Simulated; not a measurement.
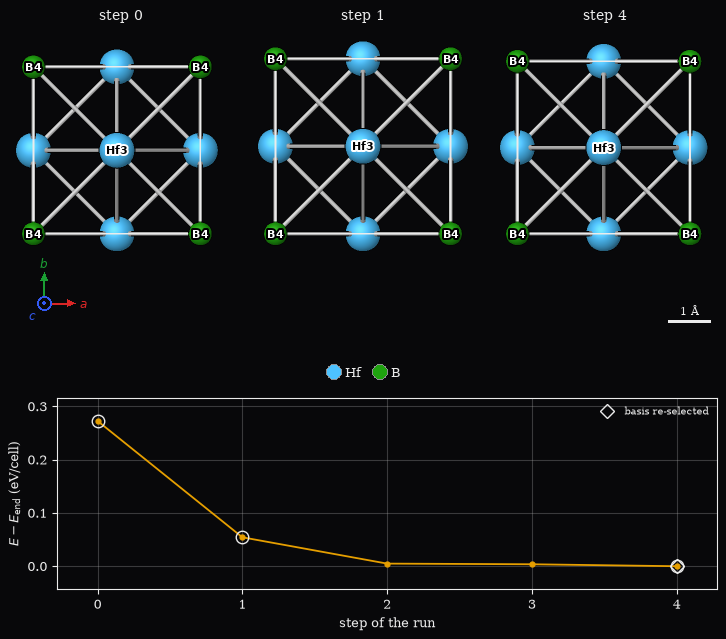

Frames of a relaxation of solid Hf3B (built on the Cu3Au (L1_2)_221 type) (coarse preliminary run), marked on the history of the run. The picture is a ball-and-stick view of the cell of the calculation, seen along the c axis.

Case: Cu3Au (L1_2) type (Pm-3m, No. 221).

The calculation used DFT PBE, scalar-relativistic, plane waves, PAW.

Input
```yaml
crystal:
  lattice:
    - [3.9935573403, 0.0, 0.0]
    - [0.0, 3.9935573403, 0.0]
    - [0.0, 0.0, 3.9935573403]
  atoms:
    - { symbol: Hf, position: [0.0, 0.5, 0.5] }
    - { symbol: Hf, position: [0.5, 0.0, 0.5] }
    - { symbol: Hf, position: [0.5, 0.5, 0.0] }
    - { symbol: B, position: [0.0, 0.0, 0.0] }
basis:
  ecutwfc: 420
kpoints:
  mp_grid: { grid: [4, 4, 4] }
hamiltonian:
  xc: pbe
scf:
  occupations: { method: gaussian, width: 0.1 }
  lower_state_search: "off"
output:
  forces: true
  stress: true
  eigenvalues: true
relax:
  adjacent_minimum: "off"
  f_tol: 0.04
  max_steps: 70
  cell: { stress_tol: 0.4 }
```

Command:
```bash
dft run input.yaml --threads 1 --pin off --max-ram 2560MiB --backend cpu --events-out ev --progress --plain --runs-dir out
```

### Describe the path.

No atom moves by more than 0.005 Å relative to the cell. The volume changes by +10.4 %, with a = b = c 3.994 → 4.127 Å (+3.3 %). Near-neighbour distances that change, for instance: Hf1–Hf2 2.824 → 2.918 Å, Hf1–B4 2.824 → 2.918 Å. The space group stays Pm-3m (No. 221). The energy falls by 0.273 eV per cell of the calculation in 3 accepted moves (4 points after the start). All forces vanish by symmetry, so only the cell relaxes. Pressure: 14.36 GPa at the start and 0.05 GPa at the end. The SCF was repeated once at an unchanged geometry on a basis and grid sized afresh for the cell, which shifted the energy by 3.7 meV per cell of the calculation at most. Energy changes below include the shifts from bases selected anew. From step 0 to 1: volume +15.3 %, energy −0.218 eV per cell of the calculation. From step 1 to 4: volume −4.3 %, energy −54.3 meV per cell of the calculation.

| step | E − E(0), meV/atom | pressure, GPa | volume, Å³/atom | note |
| --- | --- | --- | --- | --- |
| 0 | 0.00 | 14.36 | 15.923 |  |
| 1 | -54.58 | -4.81 | 18.367 |  |
| 2 | -66.93 | -0.72 | 17.686 |  |
| 3 | -67.24 | 0.04 | 17.571 |  |
| 4 | -68.16 | 0.05 | 17.571 | same geometry, new basis |

Limits of the set-up: the k-point mesh may be coarse for a cell with partly filled bands.

Timing: the PBE cell relaxation behind this (4 atoms in its input) needed 36 s of wall time on one thread (processor not recorded). The program was a development build.
